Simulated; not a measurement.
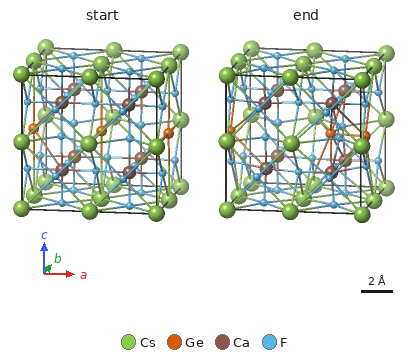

The structure of a defect cell of composition Cs6Ge2Ca8F24 before (left) and after (right) a relaxation, at one scale.

The picture is a ball-and-stick view of the cell of the calculation (origin shifted), seen slightly off an axis.

Theory: DFT, PBEsol, PAW, plane waves.

Input
```yaml
crystal:
  lattice:
    - [8.988828, 0.000000, 0.000000]
    - [0.000000, 8.988828, 0.000000]
    - [0.000000, 0.000000, 8.988828]
  atoms:
    - { symbol: Cs, position: [0.003474, 0.996954, 0.000181] }
    - { symbol: Cs, position: [0.996593, 0.998623, 0.501291] }
    - { symbol: Cs, position: [0.999910, 0.497473, 0.996065] }
    - { symbol: Cs, position: [0.496657, 0.000970, 0.001425] }
    - { symbol: Cs, position: [0.498413, 0.998611, 0.498334] }
    - { symbol: Cs, position: [0.500169, 0.504436, 0.000199] }
    - { symbol: Ge, position: [0.000066, 0.499572, 0.498201] }
    - { symbol: Ge, position: [0.496599, 0.501534, 0.497749] }
    - { symbol: Ca, position: [0.251118, 0.249813, 0.247983] }
    - { symbol: Ca, position: [0.246633, 0.249794, 0.751140] }
    - { symbol: Ca, position: [0.249075, 0.748213, 0.254362] }
    - { symbol: Ca, position: [0.251961, 0.750437, 0.749678] }
    - { symbol: Ca, position: [0.753239, 0.247885, 0.250183] }
    - { symbol: Ca, position: [0.751106, 0.252203, 0.751086] }
    - { symbol: Ca, position: [0.754378, 0.753217, 0.247670] }
    - { symbol: Ca, position: [0.752403, 0.751947, 0.748558] }
    - { symbol: F, position: [0.253435, 0.249399, 0.998921] }
    - { symbol: F, position: [0.253165, 0.250350, 0.500031] }
    - { symbol: F, position: [0.249523, 0.748628, 0.997170] }
    - { symbol: F, position: [0.247547, 0.749632, 0.502478] }
    - { symbol: F, position: [0.751905, 0.251133, 0.002146] }
    - { symbol: F, position: [0.746517, 0.248423, 0.501127] }
    - { symbol: F, position: [0.748619, 0.744713, 0.999604] }
    - { symbol: F, position: [0.751712, 0.750899, 0.498632] }
    - { symbol: F, position: [0.003968, 0.252486, 0.251651] }
    - { symbol: F, position: [0.997798, 0.251604, 0.749667] }
    - { symbol: F, position: [0.998050, 0.748388, 0.252851] }
    - { symbol: F, position: [0.999370, 0.751283, 0.750118] }
    - { symbol: F, position: [0.496171, 0.250240, 0.250519] }
    - { symbol: F, position: [0.497067, 0.248752, 0.747166] }
    - { symbol: F, position: [0.497899, 0.749306, 0.247865] }
    - { symbol: F, position: [0.500670, 0.751727, 0.747029] }
    - { symbol: F, position: [0.250551, 0.003131, 0.248583] }
    - { symbol: F, position: [0.249537, 0.995225, 0.752582] }
    - { symbol: F, position: [0.245374, 0.499224, 0.248104] }
    - { symbol: F, position: [0.245158, 0.497801, 0.750985] }
    - { symbol: F, position: [0.750123, 0.999412, 0.251815] }
    - { symbol: F, position: [0.749926, 0.998693, 0.748473] }
    - { symbol: F, position: [0.752085, 0.500941, 0.249845] }
    - { symbol: F, position: [0.746952, 0.503055, 0.749925] }
  symmetry: { detect: false }
kpoints:
  mp_grid: { grid: [1, 1, 1], shift: [0.25, 0.25, 0.25] }
hamiltonian:
  xc: pbesol
scf:
  occupations: { method: fermi_dirac, width: 0.01 }
relax:
  f_tol: 0.03
  max_steps: 80
  escape_saddle: false
  adjacent_minimum: "off"
output:
  forces: true
  eigenvalues: true
  populations: true
```

Run as
```bash
dft run in.yaml --threads 8 --pin off --max-ram 118750MiB --runs-dir r --events-out ev --progress --plain --backend cuda --devices 0,
```

Summarise the run.

Answer. The atom that moves furthest is Ge7 (1.67 Å roughly along +a). By element the largest moves are Ge 1.67 Å, F 0.71 Å, Cs 0.24 Å, Ca 0.23 Å. The cell stays as it was. Near-neighbour distances that change, for instance: Ge7–Ge8 4.463 → 2.594 Å, Ge7–F20 3.163 → 2.022 Å, Ge8–F29 3.169 → 2.035 Å, Cs4–F29 3.168 → 3.941 Å. New near contacts form: Ge7–Ca9 (3.90 → 3.20 Å), Ge7–Ge8 (4.46 → 2.59 Å). Among the angles between lasting bonds that change: Ca9–F29–Ca13 179.1° → 148.7°, Cs5–F29–Cs6 179.0° → 154.6°, Ca9–F18–Ca10 178.0° → 154.9°. Over 22 geometry steps the energy falls by 3.924 eV per cell of the calculation. Largest force component: 0.46 eV/Å at the start, 0.024 eV/Å at the end.

Cost: the PBEsol relaxation behind this (40 atoms in its input) took 20 s on one NVIDIA GB300 GPU, with 8 threads of Arm Neoverse V2. The host was shared, and the program was a development build.
